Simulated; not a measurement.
# Cooling Bi7.4O65.4Te27.2 (162 atoms) from the melt by DFT dynamics, part 3 of 7

What local order forms when Bi7.4O65.4Te27.2 (162 atoms) is quenched by DFT dynamics?

Kohn-Sham DFT, PBE+D3(BJ), PAW (set soft_2, large core), plane waves.

The cell: 12 Bi, 106 O and 44 Te. Sampling is at Γ alone, for a cell whose shortest periodic width is 14 Å. The levels lack spin–orbit coupling.

So far, density (g/cm³): step 5 (local order late in the run) 6.03.

### 6. Quench from 1350 to 300 K

The set temperature is lowered linearly, to freeze the liquid.

The input, input.yaml:

```yaml
crystal:
  lattice:
    - [13.9311, 0.0, 0.0]
    - [0.0, 13.9311, 0.0]
    - [0.0, 0.0, 13.9311]
  atoms:
    - { symbol: Bi, position: [0.43958, 0.11924, 0.67398] }
    - { symbol: Bi, position: [0.39193, 0.59843, 0.42185] }
    - { symbol: Bi, position: [0.08597, 0.94609, 0.0957] }
    - { symbol: Bi, position: [0.97379, 0.82736, 0.37107] }
    - { symbol: Bi, position: [0.02657, 0.36244, 0.79021] }
    - { symbol: Bi, position: [0.71922, 0.61661, 0.90433] }
    - { symbol: Bi, position: [0.74136, 0.16125, 0.76647] }
    - { symbol: Bi, position: [0.3335, 0.04998, 0.06633] }
    - { symbol: Bi, position: [0.16137, 0.04579, 0.51018] }
    - { symbol: Bi, position: [0.42357, 0.62355, 0.03261] }
    - { symbol: Bi, position: [0.635, 0.51727, 0.41338] }
    - { symbol: Bi, position: [0.89415, 0.57067, 0.32338] }
    - { symbol: O, position: [0.22305, 0.87068, 0.0585] }
    - { symbol: O, position: [0.49846, 0.65885, 0.80209] }
    - { symbol: O, position: [0.13781, 0.14931, 0.67864] }
    - { symbol: O, position: [0.72168, 0.42408, 0.06394] }
    - { symbol: O, position: [0.87813, 0.36832, 0.95825] }
    - { symbol: O, position: [0.5173, 0.88143, 0.86713] }
    - { symbol: O, position: [0.47934, 0.28898, 0.38453] }
    - { symbol: O, position: [0.13182, 0.70214, 0.45339] }
    - { symbol: O, position: [0.26786, 0.5697, 0.51023] }
    - { symbol: O, position: [0.98456, 0.35482, 0.44442] }
    - { symbol: O, position: [0.21636, 0.99009, 0.67612] }
    - { symbol: O, position: [0.10483, 0.74734, 0.08814] }
    - { symbol: O, position: [0.35354, 0.53197, 0.1382] }
    - { symbol: O, position: [0.13357, 0.1039, 0.01603] }
    - { symbol: O, position: [0.34537, 0.30911, 0.66346] }
    - { symbol: O, position: [0.28545, 0.69809, 0.75922] }
    - { symbol: O, position: [0.84183, 0.50861, 0.16891] }
    - { symbol: O, position: [0.19014, 0.85845, 0.33358] }
    - { symbol: O, position: [0.04064, 0.99443, 0.75347] }
    - { symbol: O, position: [0.51114, 0.2651, 0.02907] }
    [... 124 atom lines left out ...]
    - { symbol: Te, position: [0.49707, 0.51462, 0.8247] }
    - { symbol: Te, position: [0.38857, 0.31833, 0.08401] }
    - { symbol: Te, position: [0.90899, 0.93297, 0.64953] }
    - { symbol: Te, position: [0.76052, 0.32423, 0.99581] }
    - { symbol: Te, position: [0.7499, 0.96692, 0.42639] }
    - { symbol: Te, position: [0.88976, 0.28053, 0.21493] }
kpoints:
  mp_grid: { grid: [1, 1, 1] }
hamiltonian:
  xc: pbe
  pseudopotentials: { kind: paw, core: large }
  dispersion: d3bj
scf:
  occupations: { method: fermi_dirac, width: 0.116 }
output:
  forces: true
md:
  timestep: 2
  n_steps: 820
  ensemble: nvt_langevin
  temperature: 1350
  initial_velocities: maxwell_boltzmann
  seed: 4866
  temperature_schedule: [{ n_steps: 820, end_temperature: 300.0 }]
```

Run with:

```
$ dft run input.yaml --threads 32 --pin off --max-ram 92160MiB --backend cuda --events-out ev --progress --plain --runs-dir out --max-vram 78GiB
```

Numbers of over 12 decimals in the logs are rounded to 6 here.

Output:

```text
[...]
Crystal: 162 atoms, lattice volume = 2703.686 Å³
Basis set: ecut = 420 eV, 52635 PW (Γ), exchange–correlation on 192×192×192 points (8 copies of the dense FFT grid, shifted against one another)
Bands: 707, of which v1, the nominal top of the filled ones, is band 540 counted from 1 (539 counted from 0)
Symmetry: 1 space group operations
k-points: 1
[...]
SCF iter   1: F=—  HF=-426447.549954 eV  |F-HF|=—  |Δ(HF+E_count)|=         —  Δρ=8.88e-2  dr2=3.50e2  ethr=3.10e-3  ⟨swp⟩=7.0  Hψ=2827  notcnv=0  defer=3
[...]
SCF iter   2: F=—  HF=-426571.552094 eV  |F-HF|=—  |Δ(HF+E_count)|=    1.24e2  Δρ=1.82e-1  dr2=1.36e3  ethr=3.10e-3  ⟨swp⟩=5.0  Hψ=2084  notcnv=0  defer=71  recentre
[...]
SCF iter  19: F=-426374.499414 eV  HF=-426374.499414 eV  |F-HF|=4.42e-9  |Δ(HF+E_count)|=   2.97e-9  Δρ=1.48e-6  dr2=3.69e-8  ethr=9.26e-12  ⟨swp⟩=3.0  Hψ=1742  notcnv=0
SCF 1 converged in 19 iterations: F = -426374.499414 eV  dr2 = 3.69e-8
[...]
md step     0: t =     0.00 fs  T =  1341.7 K (target 1350.0 K)  F+E_penalty+E_count = -426374.49941390 eV  E_kin = 28.094661 eV  (19 SCF iters)
[... from here on, the SCF cycles and remarks between the steps are left out ...]
md step    54: t =   108.00 fs  T =  1405.2 K (target 1281.5 K)  F+E_penalty+E_count = -426379.70303367 eV  E_kin = 29.425865 eV  (9 SCF iters)
md step   117: t =   234.00 fs  T =  1312.9 K (target 1200.8 K)  F+E_penalty+E_count = -426381.41490927 eV  E_kin = 27.492641 eV  (9 SCF iters)
md step   180: t =   360.00 fs  T =  1038.2 K (target 1120.2 K)  F+E_penalty+E_count = -426379.67125380 eV  E_kin = 21.739620 eV  (12 SCF iters)
md step   243: t =   486.00 fs  T =  1060.5 K (target 1039.5 K)  F+E_penalty+E_count = -426381.51008842 eV  E_kin = 22.207951 eV  (9 SCF iters)
md step   306: t =   612.00 fs  T =  1117.0 K (target 958.8 K)  F+E_penalty+E_count = -426383.45968072 eV  E_kin = 23.390482 eV  (9 SCF iters)
md step   369: t =   738.00 fs  T =  1128.6 K (target 878.1 K)  F+E_penalty+E_count = -426385.06204448 eV  E_kin = 23.632751 eV  (9 SCF iters)
md step   432: t =   864.00 fs  T =   937.1 K (target 797.5 K)  F+E_penalty+E_count = -426387.19882613 eV  E_kin = 19.623693 eV  (12 SCF iters)
md step   495: t =   990.00 fs  T =   723.4 K (target 716.8 K)  F+E_penalty+E_count = -426389.30809349 eV  E_kin = 15.148633 eV  (10 SCF iters)
md step   558: t =  1116.00 fs  T =   643.9 K (target 636.1 K)  F+E_penalty+E_count = -426392.58773891 eV  E_kin = 13.482885 eV  (8 SCF iters)
md step   621: t =  1242.00 fs  T =   592.4 K (target 555.5 K)  F+E_penalty+E_count = -426396.62201182 eV  E_kin = 12.405497 eV  (8 SCF iters)
md step   657: t =  1314.00 fs  T =   534.2 K (target 509.4 K)  F+E_penalty+E_count = -426396.72404999 eV  E_kin = 11.186905 eV  (8 SCF iters)
md step   666: t =  1332.00 fs  T =   539.0 K (target 497.8 K)  F+E_penalty+E_count = -426397.80918915 eV  E_kin = 11.285771 eV  (8 SCF iters)
md step   675: t =  1350.00 fs  T =   548.3 K (target 486.3 K)  F+E_penalty+E_count = -426398.22047567 eV  E_kin = 11.481163 eV  (8 SCF iters)
md step   684: t =  1368.00 fs  T =   505.0 K (target 474.8 K)  F+E_penalty+E_count = -426398.01908903 eV  E_kin = 10.574098 eV  (8 SCF iters)
md step   693: t =  1386.00 fs  T =   519.1 K (target 463.3 K)  F+E_penalty+E_count = -426398.97676515 eV  E_kin = 10.870232 eV  (8 SCF iters)
md step   702: t =  1404.00 fs  T =   520.8 K (target 451.7 K)  F+E_penalty+E_count = -426399.97037888 eV  E_kin = 10.905495 eV  (8 SCF iters)
md step   711: t =  1422.00 fs  T =   486.3 K (target 440.2 K)  F+E_penalty+E_count = -426399.91583981 eV  E_kin = 10.182505 eV  (8 SCF iters)
md step   720: t =  1440.00 fs  T =   469.8 K (target 428.7 K)  F+E_penalty+E_count = -426399.69942889 eV  E_kin = 9.837580 eV  (10 SCF iters)
md step   729: t =  1458.00 fs  T =   464.5 K (target 417.2 K)  F+E_penalty+E_count = -426399.12474261 eV  E_kin = 9.727103 eV  (8 SCF iters)
md step   738: t =  1476.00 fs  T =   491.9 K (target 405.6 K)  F+E_penalty+E_count = -426400.62833401 eV  E_kin = 10.301014 eV  (8 SCF iters)
md step   747: t =  1494.00 fs  T =   487.0 K (target 394.1 K)  F+E_penalty+E_count = -426400.98806581 eV  E_kin = 10.198317 eV  (8 SCF iters)
md step   756: t =  1512.00 fs  T =   453.4 K (target 382.6 K)  F+E_penalty+E_count = -426400.49483399 eV  E_kin = 9.494921 eV  (8 SCF iters)
md step   765: t =  1530.00 fs  T =   425.3 K (target 371.1 K)  F+E_penalty+E_count = -426400.78867403 eV  E_kin = 8.906138 eV  (8 SCF iters)
md step   774: t =  1548.00 fs  T =   452.6 K (target 359.5 K)  F+E_penalty+E_count = -426401.13501219 eV  E_kin = 9.477537 eV  (8 SCF iters)
md step   783: t =  1566.00 fs  T =   403.7 K (target 348.0 K)  F+E_penalty+E_count = -426400.62867938 eV  E_kin = 8.453064 eV  (8 SCF iters)
md step   792: t =  1584.00 fs  T =   416.4 K (target 336.5 K)  F+E_penalty+E_count = -426401.68543915 eV  E_kin = 8.719573 eV  (8 SCF iters)
md step   801: t =  1602.00 fs  T =   427.5 K (target 325.0 K)  F+E_penalty+E_count = -426402.43899398 eV  E_kin = 8.952457 eV  (8 SCF iters)
md step   810: t =  1620.00 fs  T =   384.4 K (target 313.4 K)  F+E_penalty+E_count = -426402.35943480 eV  E_kin = 8.049365 eV  (10 SCF iters)
md step   819: t =  1638.00 fs  T =   360.2 K (target 301.9 K)  F+E_penalty+E_count = -426402.89507966 eV  E_kin = 7.542403 eV  (8 SCF iters)
md step   820: t =  1640.00 fs  T =   368.0 K (target 300.6 K)  F+E_penalty+E_count = -426402.94162102 eV  E_kin = 7.706284 eV  (10 SCF iters)
SCF converged after 10 iterations
Free energy (F): -426402.941621 eV
[...]
Internal energy: -426402.936309 eV  (E = F + TS)
E sigma→0 (E₀):  -426402.938965 eV
Entropy (-TS):   -0.005312 eV (-0.033 meV/atom)
Fermi energy:    6.959609 eV
[...]
--- Forces (eV/Å), atoms counted from 1 ---
[... 162 lines of forces left out ...]
  max |Σ_I F_I| component: 1.02e-4 eV/Å
--- MD trajectory: 820 steps, t = 0.0 → 1640.0 fs ---
[...]
```

It took 9.7 min on 1 × NVIDIA GB200 with 32 threads of Arm Neoverse V2, shared host; peak memory 1.9 GiB; 38 min of CPU time.

That memory is the host's.

Rows from the run:

```
time (fs)  T (K)  potential (meV/atom)
      0.0   1342                   0.0
    108.0   1405                 -32.1
    234.0   1313                 -42.7
    342.0   1156                 -42.7
    450.0   1067                 -42.3
    546.0   1066                 -38.5
    666.0   1082                 -60.0
    774.0    968                 -47.9
    882.0    863                 -78.3
    990.0    723                 -91.4
   1098.0    678                -117.2
   1206.0    597                -134.2
   1314.0    534                -137.2
   1422.0    486                -156.9
   1548.0    453                -164.4
   1640.0    368                -175.6
```

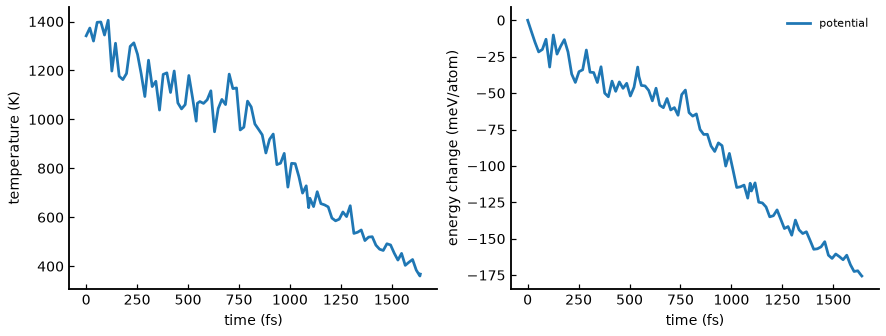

Temperature and energies against time.

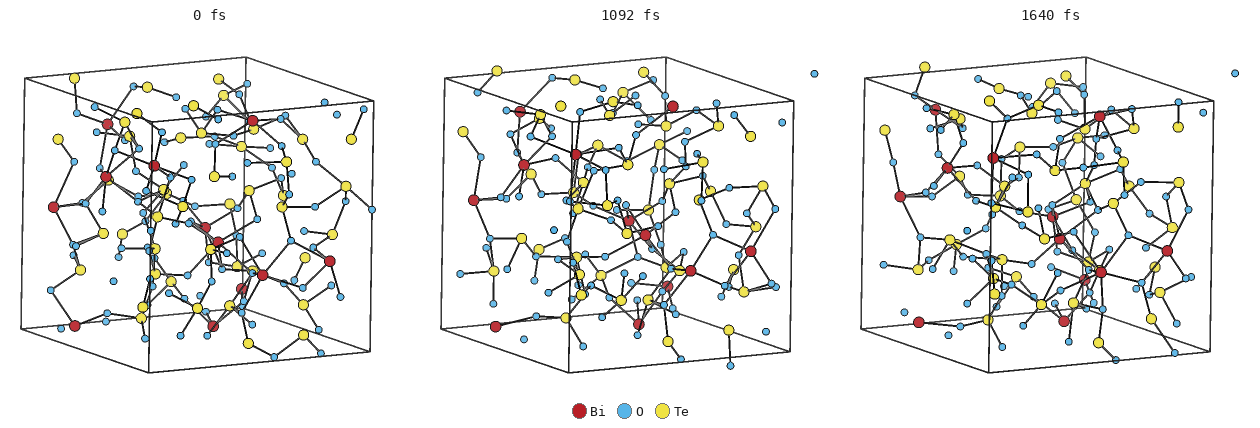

3 frames of the run. Bonds to atoms that aren't drawn are left out.

Mean square displacement at the end: Bi 0.29 Å², O 1.4 Å², Te 0.52 Å².

Potential energy along the quench, in blocks of steps:

```
from (ps)  to (ps)  mean T (K)  potential energy (meV/atom, from the first step)
     0.00     0.11        1369                                             -15.7
     0.13     0.23        1235                                             -23.7
     0.25     0.36        1160                                             -33.7
     0.38     0.49        1122                                             -46.5
     0.50     0.59        1078                                             -43.8
     0.61     0.72        1081                                             -56.5
     0.74     0.85        1017                                             -61.8
     0.86     0.97         880                                             -86.2
     0.99     1.09         742                                            -110.1
     1.10     1.21         653                                            -125.2
     1.22     1.33         589                                            -140.0
     1.35     1.44         508                                            -152.1
     1.46     1.55         462                                            -160.7
     1.57     1.64         393                                            -170.7
```

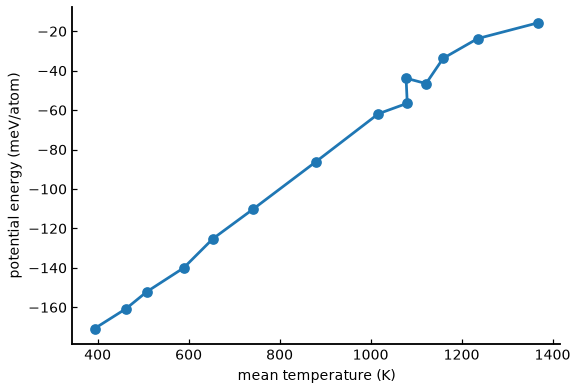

Potential energy against temperature along the quench.

The set temperature runs from 1350 K to 300 K at 640 K/ps. The potential energy falls by 155 meV/atom from the first block (1369 K) to the last (393 K); harmonic vibrations alone would give 126 meV/atom, and the rest comes from structural change and anharmonicity.

[end of part 3 of 7]

[Logs are printed without paths, hosts, clocks, repeated set-up lines and the standing remarks that a program may print on its own settings, such as how far it seeks lower states.]

[Hosts, paths, dates, database ids (printed as entryN), source tags and the programs' standing remarks are cut or masked in the printed files.]
